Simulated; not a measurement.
# A Si vacancy in alpha-quartz SiO2, 71 atoms, charge 0

Aim: the barrier for an atom's jump, from a relaxed start and a climbing-image band; single points by other levels frame it (PBEsol and HSE06).

Program: an electronic-structure code, PAW, plane waves. These are calculated values, not measurements.

### Step 1. The starting cell

71 atoms (23 Si, 48 O); a = 9.902 Å, b = 9.902 Å, c = 10.886 Å, α = 90.00°, β = 90.00°, γ = 120.00°. All atoms were shaken off their sites by about 0.02 Å along each axis. Defect site 1: (0.265, 0.265, 0.500).

Steps to follow: (2) PBEsol relaxation at the single k point (¼, ¼, ¼), on 1 × NVIDIA H100 80GB HBM3 with 4 threads of AMD EPYC 7R13; (3) HSE06 single point at the single k point (¼, ¼, ¼), on 1 × NVIDIA H100 80GB HBM3 with 4 threads of AMD EPYC 7R13; (4) PBEsol band at the single k point (¼, ¼, ¼), on 1 × NVIDIA H100 80GB HBM3 with 4 threads of AMD EPYC 7R13.

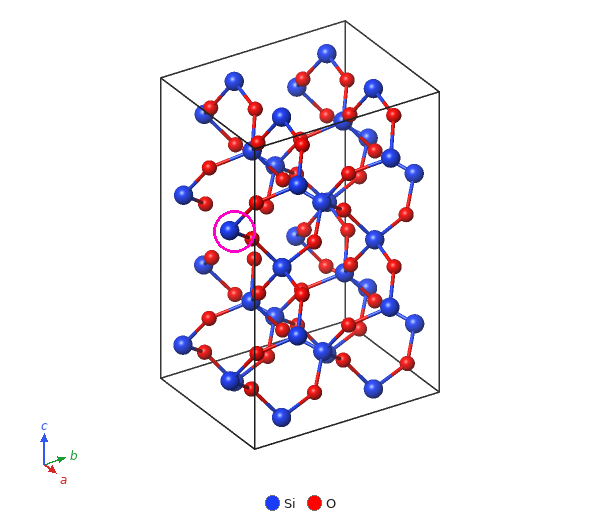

The starting cell, seen slightly off an axis (silicon blue, oxygen red). Rings mark the defect. Atoms on faces are repeated.

### Step 2. Relaxing the atoms with PBEsol

File in.yaml:

```yaml
crystal:
  lattice:
    - [9.901639, 0.000000, 0.000000]
    - [-4.950819, 8.575071, 0.000000]
    - [0.000000, 0.000000, 10.885880]
  atoms:
    - { symbol: Si, position: [0.234818, 0.000923, 0.165405] }
    - { symbol: Si, position: [0.238138, 0.002564, 0.665148] }
    - { symbol: Si, position: [0.231864, 0.499223, 0.165222] }
    - { symbol: Si, position: [0.233754, 0.501232, 0.666949] }
    - { symbol: Si, position: [0.738556, 0.999866, 0.165679] }
    - { symbol: Si, position: [0.736063, 0.998655, 0.665565] }
    - { symbol: Si, position: [0.735927, 0.503342, 0.166891] }
    - { symbol: Si, position: [0.735467, 0.498617, 0.664529] }
    - { symbol: Si, position: [0.999928, 0.232924, 0.332907] }
    - { symbol: Si, position: [0.000979, 0.235002, 0.834206] }
    - { symbol: Si, position: [0.996401, 0.733940, 0.332297] }
    - { symbol: Si, position: [0.004354, 0.735227, 0.830512] }
    - { symbol: Si, position: [0.502004, 0.233729, 0.330499] }
    - { symbol: Si, position: [0.502702, 0.239435, 0.830431] }
    - { symbol: Si, position: [0.504064, 0.739035, 0.329718] }
    - { symbol: Si, position: [0.494524, 0.736877, 0.832959] }
    - { symbol: Si, position: [0.265009, 0.263283, 0.000946] }
    - { symbol: Si, position: [0.264753, 0.765192, 0.997849] }
    - { symbol: Si, position: [0.265596, 0.767509, 0.502813] }
    - { symbol: Si, position: [0.765822, 0.264937, 0.999915] }
    - { symbol: Si, position: [0.763803, 0.268438, 0.498217] }
    - { symbol: Si, position: [0.763247, 0.763619, 0.999525] }
    - { symbol: Si, position: [0.769665, 0.767801, 0.497106] }
    - { symbol: O, position: [0.205681, 0.133112, 0.109868] }
    - { symbol: O, position: [0.211925, 0.135102, 0.604687] }
    - { symbol: O, position: [0.210205, 0.633952, 0.105479] }
    - { symbol: O, position: [0.204002, 0.631481, 0.607181] }
    - { symbol: O, position: [0.708635, 0.131069, 0.106632] }
    - { symbol: O, position: [0.708009, 0.134198, 0.606033] }
    - { symbol: O, position: [0.705315, 0.630073, 0.107165] }
    - { symbol: O, position: [0.705999, 0.632260, 0.606381] }
    - { symbol: O, position: [0.368773, 0.074585, 0.272149] }
    - { symbol: O, position: [0.368509, 0.075707, 0.773018] }
    - { symbol: O, position: [0.368628, 0.575259, 0.271194] }
    - { symbol: O, position: [0.366490, 0.571166, 0.773570] }
    - { symbol: O, position: [0.869883, 0.078104, 0.273111] }
    - { symbol: O, position: [0.867622, 0.076364, 0.774479] }
    - { symbol: O, position: [0.871680, 0.574615, 0.273904] }
    - { symbol: O, position: [0.866107, 0.577365, 0.776470] }
    - { symbol: O, position: [0.424363, 0.291020, 0.441927] }
    - { symbol: O, position: [0.425436, 0.295345, 0.940021] }
    - { symbol: O, position: [0.427613, 0.795951, 0.442045] }
    - { symbol: O, position: [0.425777, 0.792881, 0.942376] }
    - { symbol: O, position: [0.930007, 0.292919, 0.441995] }
    - { symbol: O, position: [0.928137, 0.294521, 0.939582] }
    - { symbol: O, position: [0.926746, 0.792850, 0.439451] }
    - { symbol: O, position: [0.921740, 0.793486, 0.941867] }
    - { symbol: O, position: [0.135852, 0.207194, 0.394452] }
    - { symbol: O, position: [0.129636, 0.204417, 0.891735] }
    - { symbol: O, position: [0.134523, 0.708877, 0.391299] }
    - { symbol: O, position: [0.130233, 0.703645, 0.892988] }
    - { symbol: O, position: [0.633198, 0.208223, 0.393484] }
    - { symbol: O, position: [0.632246, 0.204854, 0.893884] }
    - { symbol: O, position: [0.632578, 0.706810, 0.393180] }
    - { symbol: O, position: [0.630076, 0.703810, 0.892422] }
    - { symbol: O, position: [0.069784, 0.367205, 0.225601] }
    - { symbol: O, position: [0.074767, 0.367388, 0.725069] }
    - { symbol: O, position: [0.070054, 0.860368, 0.225774] }
    - { symbol: O, position: [0.070089, 0.864606, 0.725964] }
    - { symbol: O, position: [0.574124, 0.368354, 0.226159] }
    - { symbol: O, position: [0.571396, 0.370827, 0.725378] }
    - { symbol: O, position: [0.573602, 0.867942, 0.228323] }
    - { symbol: O, position: [0.577064, 0.866990, 0.728521] }
    - { symbol: O, position: [0.293703, 0.429405, 0.060626] }
    - { symbol: O, position: [0.291833, 0.424522, 0.558567] }
    - { symbol: O, position: [0.293470, 0.927039, 0.057201] }
    - { symbol: O, position: [0.294712, 0.926882, 0.564497] }
    - { symbol: O, position: [0.793167, 0.430037, 0.058420] }
    - { symbol: O, position: [0.793691, 0.428157, 0.559805] }
    - { symbol: O, position: [0.796592, 0.930190, 0.060644] }
    - { symbol: O, position: [0.793143, 0.925896, 0.556071] }
  symmetry: { detect: false }
kpoints:
  mp_grid: { grid: [1, 1, 1], shift: [0.25, 0.25, 0.25] }
hamiltonian:
  xc: pbesol
scf:
  occupations: { method: fermi_dirac, width: 0.01 }
relax:
  f_tol: 0.03
  max_steps: 80
  escape_saddle: false
  adjacent_minimum: "off"
output:
  forces: true
  eigenvalues: true
  populations: true
```

On the command line:

```
dft run in.yaml --threads 4 --pin off --max-ram 42750MiB --runs-dir r --events-out ev --progress --plain --backend cuda --devices 0, --max-vram 37GiB
```

Standard output:

```text
Pseudopotentials: kind: paw
Functional definition: PBEsol
  exchange = pbesol_x
  correlation = pbesol_c
Crystal: 71 atoms, lattice volume = 924.290 Å³
Basis set: ecut = 420 eV, 18049 PW (Γ), exchange–correlation on 144×144×150 points (8 copies of the dense FFT grid, shifted against one another)
Bands: 261, of which v1, the nominal top of the filled ones, is band 190 counted from 1 (189 counted from 0)
Symmetry: 1 space group operations
k-points: 1
Non-local potential: Si, projectors of the file, l = 0: 2, l = 1: 2, l = 2: 2
Non-local potential: O, projectors of the file, l = 0: 2, l = 1: 2, l = 2: 1
PAW form: soft (Blöchl's): semilocal exchange-correlation on the pseudo side does not see the compensation charge
PAW frozen core: Si, regenerated for the run's functional, and the local potential with it (the file was generated under x = pbe(κ = 0.804, μ = 0.2195149727645171), c = pbe(β = 0.06672455060314922))
PAW frozen core: O, regenerated for the run's functional, and the local potential with it (the file was generated under x = pbe(κ = 0.804, μ = 0.2195149727645171), c = pbe(β = 0.06672455060314922))
PAW one-centre angular grid: Si, 110 points (default); XC on 64 Gauss nodes
PAW one-centre angular grid: O, 110 points (default); XC on 64 Gauss nodes
Initial density: superposition of atomic densities (neutral atoms: chi_scale 0, normalization atom), corrected by the library's trained network
Initial wavefunctions: pseudopotential atomic-orbital guess
Functional: x = pbesol(κ = 0.804, μ = 0.12345679012345678), c = pbesol(β = 0.046)
SCF iter   1: F=—  HF=-41278.887427 eV  |F-HF|=—  |Δ(HF+E_count)|=         —  Δρ=1.77e-2  dr2=3.92e0  ethr=1.77e-3  ⟨swp⟩=7.0  Hψ=1262  notcnv=0  defer=35
preconditioner: auto → LDOS  [insulator: Δε(μ)=0.044 eV  Ē_g=16.247 eV  σ=0.010 eV  W_gap=0.80  n_scr=212 (ndim 8)  ℏωp=23.8 eV  f_vac=0.124  D(μ)=38.49/eV (n_scr^D=338)  ε∞_Penn≈3.1  β→1.0]
SCF iter   2: F=—  HF=-41278.842595 eV  |F-HF|=—  |Δ(HF+E_count)|=   4.48e-2  Δρ=2.83e-2  dr2=4.21e0  ethr=1.03e-3  ⟨swp⟩=2.0  Hψ=449  notcnv=0  defer=65
SCF iter   3: F=—  HF=-41278.380855 eV  |F-HF|=—  |Δ(HF+E_count)|=   4.62e-1  Δρ=2.92e-2  dr2=1.13e1  ethr=1.03e-3  ⟨swp⟩=2.0  Hψ=305  notcnv=0  defer=65  recentre
SCF iter   4: F=—  HF=-41278.320101 eV  |F-HF|=—  |Δ(HF+E_count)|=   6.08e-2  Δρ=2.52e-2  dr2=7.17e0  ethr=1.03e-3  ⟨swp⟩=2.0  Hψ=200  notcnv=0  defer=65
SCF iter   5: F=—  HF=-41278.192845 eV  |F-HF|=—  |Δ(HF+E_count)|=   1.27e-1  Δρ=2.25e-2  dr2=1.90e0  ethr=1.03e-3  ⟨swp⟩=2.0  Hψ=303  notcnv=0  defer=65
SCF iter   6: F=—  HF=-41278.049286 eV  |F-HF|=—  |Δ(HF+E_count)|=   1.44e-1  Δρ=1.02e-2  dr2=6.86e-1  ethr=5.00e-4  ⟨swp⟩=2.0  Hψ=198  notcnv=0  defer=65
SCF iter   7: F=—  HF=-41278.026933 eV  |F-HF|=—  |Δ(HF+E_count)|=   2.24e-2  Δρ=9.16e-3  dr2=9.77e-1  ethr=1.80e-4  ⟨swp⟩=1.0  Hψ=301  notcnv=0  defer=65
SCF iter   8: F=—  HF=-41278.021687 eV  |F-HF|=—  |Δ(HF+E_count)|=   5.25e-3  Δρ=6.43e-3  dr2=5.88e-1  ethr=1.80e-4  ⟨swp⟩=1.0  Hψ=196  notcnv=0  defer=65
SCF iter   9: F=—  HF=-41278.019860 eV  |F-HF|=—  |Δ(HF+E_count)|=   1.83e-3  Δρ=4.16e-3  dr2=1.63e-1  ethr=1.55e-4  ⟨swp⟩=1.0  Hψ=196  notcnv=0  defer=65
SCF iter  10: F=—  HF=-41278.016425 eV  |F-HF|=—  |Δ(HF+E_count)|=   3.44e-3  Δρ=2.70e-3  dr2=7.47e-2  ethr=4.30e-5  ⟨swp⟩=1.0  Hψ=196  notcnv=0  defer=65
SCF iter  11: F=—  HF=-41278.013641 eV  |F-HF|=—  |Δ(HF+E_count)|=   2.78e-3  Δρ=1.80e-3  dr2=3.56e-2  ethr=1.97e-5  ⟨swp⟩=2.0  Hψ=200  notcnv=0  defer=65
SCF iter  12: F=—  HF=-41278.011889 eV  |F-HF|=—  |Δ(HF+E_count)|=   1.75e-3  Δρ=1.61e-3  dr2=2.54e-2  ethr=9.37e-6  ⟨swp⟩=2.0  Hψ=200  notcnv=0  defer=65
SCF iter  13: F=—  HF=-41278.011616 eV  |F-HF|=—  |Δ(HF+E_count)|=   2.73e-4  Δρ=1.86e-3  dr2=2.62e-2  ethr=6.68e-6  ⟨swp⟩=1.0  Hψ=196  notcnv=0  defer=65
SCF iter  14: F=—  HF=-41278.011157 eV  |F-HF|=—  |Δ(HF+E_count)|=   4.59e-4  Δρ=1.36e-3  dr2=2.28e-2  ethr=6.68e-6  ⟨swp⟩=1.0  Hψ=196  notcnv=0  defer=65
SCF iter  15: F=—  HF=-41278.010969 eV  |F-HF|=—  |Δ(HF+E_count)|=   1.88e-4  Δρ=1.08e-3  dr2=1.11e-2  ethr=6.01e-6  ⟨swp⟩=1.0  Hψ=196  notcnv=0  defer=65
SCF iter  16: F=—  HF=-41278.012314 eV  |F-HF|=—  |Δ(HF+E_count)|=   1.34e-3  Δρ=1.54e-3  dr2=3.08e-2  ethr=2.93e-6  ⟨swp⟩=1.0  Hψ=261  notcnv=0  defer=65
SCF iter  17: F=—  HF=-41278.012115 eV  |F-HF|=—  |Δ(HF+E_count)|=   1.99e-4  Δρ=1.09e-3  dr2=1.59e-2  ethr=2.93e-6  ⟨swp⟩=1.0  Hψ=301  notcnv=0  defer=65
SCF iter  18: F=—  HF=-41278.012129 eV  |F-HF|=—  |Δ(HF+E_count)|=   1.31e-5  Δρ=6.85e-4  dr2=6.82e-3  ethr=2.93e-6  ⟨swp⟩=1.0  Hψ=196  notcnv=0  defer=65
SCF iter  19: F=—  HF=-41278.012094 eV  |F-HF|=—  |Δ(HF+E_count)|=   3.49e-5  Δρ=4.69e-4  dr2=3.08e-3  ethr=1.79e-6  ⟨swp⟩=1.0  Hψ=196  notcnv=0  defer=65
SCF iter  20: F=—  HF=-41278.012120 eV  |F-HF|=—  |Δ(HF+E_count)|=   2.59e-5  Δρ=5.22e-4  dr2=3.24e-3  ethr=8.11e-7  ⟨swp⟩=1.0  Hψ=196  notcnv=0  defer=65
[... from here the SCF cycle lines were not kept, up to the last twenty ...]
relax step   1: F+E_penalty+E_count = -41278.01209154 eV  Δ(F+E_penalty+E_count) = +0.000e0 eV  max|allowed force component| = 2.719e0 eV/Å  Δτ_max = 0.0000 Å  (37 SCF iters, dr2 threshold 2.25e-5 eV, accepted)
[... from here on, the SCF cycles and remarks between the steps are left out ...]
relax step   2: F+E_penalty+E_count = -41278.85902914 eV  Δ(F+E_penalty+E_count) = -8.469e-1 eV  max|allowed force component| = 1.895e0 eV/Å  Δτ_max = 0.0560 Å  (23 SCF iters, dr2 threshold 1.00e-4 eV, accepted)
relax step   3: F+E_penalty+E_count = -41279.52106799 eV  Δ(F+E_penalty+E_count) = -6.620e-1 eV  max|allowed force component| = 3.526e-1 eV/Å  Δτ_max = 0.1224 Å  (23 SCF iters, dr2 threshold 1.00e-4 eV, accepted)
relax step   4: F+E_penalty+E_count = -41279.68260208 eV  Δ(F+E_penalty+E_count) = -1.615e-1 eV  max|allowed force component| = 4.998e-1 eV/Å  Δτ_max = 0.0858 Å  (27 SCF iters, dr2 threshold 7.77e-6 eV, accepted)
relax step   5: F+E_penalty+E_count = -41280.35491506 eV  Δ(F+E_penalty+E_count) = -6.723e-1 eV  max|allowed force component| = 1.238e0 eV/Å  Δτ_max = 0.1945 Å  (10 SCF iters, dr2 threshold 1.56e-5 eV, accepted)
relax step   6: F+E_penalty+E_count = -41281.73725060 eV  Δ(F+E_penalty+E_count) = -1.382e0 eV  max|allowed force component| = 1.465e0 eV/Å  Δτ_max = 0.1947 Å  (7 SCF iters, dr2 threshold 1.00e-4 eV, accepted)
relax step   7: F+E_penalty+E_count = -41282.54763763 eV  Δ(F+E_penalty+E_count) = -8.104e-1 eV  max|allowed force component| = 5.688e-1 eV/Å  Δτ_max = 0.1976 Å  (7 SCF iters, dr2 threshold 1.00e-4 eV, accepted)
relax step   8: F+E_penalty+E_count = -41282.79589573 eV  Δ(F+E_penalty+E_count) = -2.483e-1 eV  max|allowed force component| = 7.461e-1 eV/Å  Δτ_max = 0.2000 Å  (6 SCF iters, dr2 threshold 4.88e-5 eV, accepted)
relax step   9: F+E_penalty+E_count = -41282.87201104 eV  Δ(F+E_penalty+E_count) = -7.612e-2 eV  max|allowed force component| = 2.334e0 eV/Å  Δτ_max = 0.1366 Å  (7 SCF iters, dr2 threshold 8.40e-5 eV, accepted)
relax step  10: F+E_penalty+E_count = -41283.01055722 eV  Δ(F+E_penalty+E_count) = -1.385e-1 eV  max|allowed force component| = 5.912e-1 eV/Å  Δτ_max = 0.2000 Å  (7 SCF iters, dr2 threshold 1.00e-4 eV, accepted)
relax step  11: F+E_penalty+E_count = -41283.07721119 eV  Δ(F+E_penalty+E_count) = -6.665e-2 eV  max|allowed force component| = 1.887e-1 eV/Å  Δτ_max = 0.1718 Å  (7 SCF iters, dr2 threshold 2.24e-5 eV, accepted)
relax step  12: F+E_penalty+E_count = -41283.09154869 eV  Δ(F+E_penalty+E_count) = -1.434e-2 eV  max|allowed force component| = 3.809e-2 eV/Å  Δτ_max = 0.0564 Å  (7 SCF iters, dr2 threshold 2.28e-6 eV, accepted)
relax step  13: F+E_penalty+E_count = -41283.09228148 eV  Δ(F+E_penalty+E_count) = -7.328e-4 eV  max|allowed force component| = 7.850e-3 eV/Å  Δτ_max = 0.0087 Å  (7 SCF iters, accepted)
SCF converged after 7 iterations
Free energy (F): -41283.092281 eV
Harris-Foulkes:  -41283.092281 eV  (|F-HF|=5.30e-9)
Internal energy: -41283.092281 eV  (E = F + TS)
E sigma→0 (E₀):  -41283.092281 eV
Fermi energy:    5.037457 eV
--- Per-component energies (eV) ---
  E_band       = -1790.311428
  E_kinetic    = 9552.959746
  E_local      = -24173.166706  (includes V_loc(G=0)·N_el)
  E_nonlocal   = 2877.876270
  E_hartree    = 8684.168220
  E_xc         = -4773.698716
  E_vxc        = -5589.658491  (∫ρ·V_xc dr)
  E_paw        = -18836.332721  (= ΣΔE_a)
  E_vpaw       = -1826.779693  (= ΣTr[D̂ρ^β])
  E_aug_tail   = 0.123405  (compensation charges beyond the density's cutoff)
  E_ewald      = -14617.441494
  E_core_change = 2.419715  (= ΣΔE_core)
  E_smearing   = -0.000000  (= −TS)
  E_closure    = 0.000000  (closes the sum)
  Σ components = -41283.092281   (vs F -41283.092281, Δ=0.00e0)
--- Forces (eV/Å), atoms counted from 1 ---
  atom   1  Si    -0.00111706    -0.00241743     0.00347177
  atom   2  Si    -0.00784848     0.00476701     0.00040099
[... 1 atom left out ...]
  atom   4  Si     0.00424108    -0.00404503    -0.00354082
[... 3 atoms left out ...]
  atom   8  Si    -0.00384600     0.00459097     0.00364447
  atom   9  Si     0.00545955    -0.00582148     0.00024628
[... 3 atoms left out ...]
  atom  13  Si    -0.00656962     0.00007177     0.00518029
[... 5 atoms left out ...]
  atom  19  Si    -0.00366470     0.00465370    -0.00009021
[... 1 atom left out ...]
  atom  21  Si     0.00749824    -0.00071720     0.00047301
[... 3 atoms left out ...]
  atom  25  O     -0.00009503    -0.00372582     0.00198080
[... 14 atoms left out ...]
  atom  40  O      0.00306533    -0.00012429    -0.00032662
[... 3 atoms left out ...]
  atom  44  O     -0.00242928     0.00038253     0.00126006
[... 3 atoms left out ...]
  atom  48  O     -0.00227947     0.00141569    -0.00125091
[... 16 atoms left out ...]
  atom  65  O     -0.00089940     0.00207123     0.00047155
[... 3 atoms left out ...]
  atom  69  O      0.00339785    -0.00250980    -0.00373458
[... 2 atoms left out ...]
  max |Σ_I F_I| component: 2.06e-4 eV/Å
--- Band table (eV) ---
  k-point 0: bands = [... 178 lower levels ..., "1.7760", "1.8253", "1.8543", "1.9067", "1.9430", "1.9944", "2.0606", "2.0891", "2.3850", "2.7756", "2.9921", "3.1639", "6.9110", "7.0127", "8.5409", "9.0968", "9.1963", "9.3845", "9.6755", "9.9199", "10.2468", "10.3352", "10.5064", "10.5631", ... 59 higher levels ...]
--- Relaxed structure (13 steps of the walk, 13 accepted, 0 SCFs on fresh bases) ---
  F+E_penalty+E_count = -41283.09228148 eV   max|allowed force component| = 7.850e-3 eV/Å
  atoms:
    - { symbol: Si, position: [0.2260779093781201, -0.011244840688617197, 0.16928221636183505] }
    - { symbol: Si, position: [0.27161360062415696, 0.018065096396239617, 0.6481647147774219] }
[... 1 atom left out ...]
    - { symbol: Si, position: [0.21811772466309562, 0.4780041676190212, 0.6458331158563806] }
[... 4 atoms left out ...]
    - { symbol: Si, position: [1.017838314520132, 0.2718038602656739, 0.3512039668567287] }
[... 3 atoms left out ...]
    - { symbol: Si, position: [0.47795652285094786, 0.21831055960024118, 0.3534454743916862] }
[... 11 atoms left out ...]
    - { symbol: O, position: [0.26890804837796123, 0.1447159236507731, 0.5474771539536248] }
[... 14 atoms left out ...]
    - { symbol: O, position: [0.42278931757880633, 0.24688083325485802, 0.4945125796185233] }
[... 3 atoms left out ...]
    - { symbol: O, position: [0.9117652964439176, 0.31536442420074434, 0.4351430380932413] }
[... 3 atoms left out ...]
    - { symbol: O, position: [0.1446226530308234, 0.26902500795082157, 0.45170461387020344] }
[... 16 atoms left out ...]
    - { symbol: O, position: [0.2466964927397037, 0.42288519808843456, 0.5047553553324002] }
[... 6 atoms left out; the next input holds them all, rounded ...]
--- Löwdin populations: 71 sites ---
  site symbol       q [e]
     0     Si      2.2308
     1     Si      2.2421
[... 1 atom left out ...]
     3     Si      2.2472
[... 4 atoms left out ...]
     8     Si      2.2421
[... 3 atoms left out ...]
    12     Si      2.2472
[... 11 atoms left out ...]
    24      O      6.3601
[... 14 atoms left out ...]
    39      O      6.3899
[... 3 atoms left out ...]
    43      O      6.7725
[... 3 atoms left out ...]
    47      O      6.3600
[... 16 atoms left out ...]
    64      O      6.3900
[... 6 atoms left out ...]
  spilling = 0.013462 (of n_electrons = 380.000000)
```

Run time: 65 s. Hardware: 1 × NVIDIA H100 80GB HBM3 with 4 threads of AMD EPYC 7R13, shared host; peak host memory 1.4 GiB.

Recorded steps of the relaxation:

```tsv
accepted step	energy change (eV)	largest force component (eV/Å)	SCF cycles
1	0.000	2.719	37
2	-0.847	1.895	23
3	-1.509	0.353	23
4	-1.671	0.500	27
5	-2.343	1.238	10
6	-3.725	1.465	7
7	-4.536	0.569	7
8	-4.784	0.746	6
9	-4.860	2.334	7
10	-4.998	0.591	7
11	-5.065	0.189	7
12	-5.079	0.038	7
13	-5.080	0.008	7
```

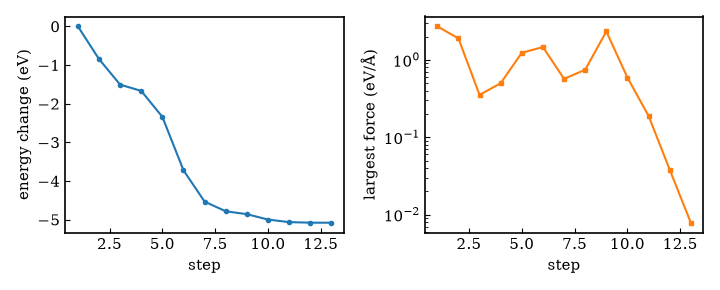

Energy and largest force component along the relaxation.

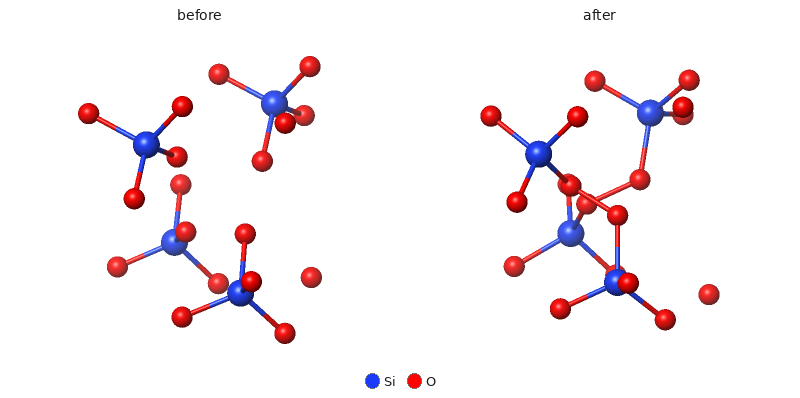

The atoms within about 4 Å of the defect, before and after.

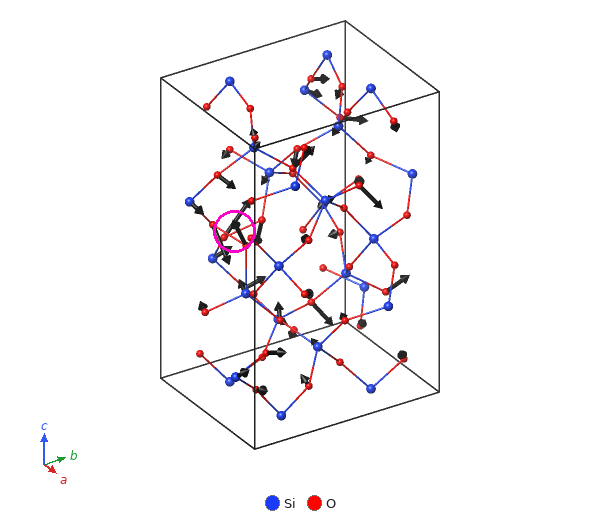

The relaxed cell; black arrows show the larger shifts of the atoms, drawn 2.0 times longer.

Neighbours of the vacant site, before and after:

```tsv
atom	before (Å)	after (Å)	own shift (Å)
O25	1.596	1.315	0.813
O48	1.595	1.320	0.847
O40	1.599	1.662	0.716
O65	1.600	1.664	0.732
Si4	3.099	2.858	0.307
Si13	3.121	2.861	0.326
Si2	3.058	2.956	0.342
Si9	3.075	2.962	0.389
```

Spacing of the frontier levels at the single k point (¼, ¼, ¼): 3.75 eV (3.164 to 6.911 eV).

[end of part 1 of 3]
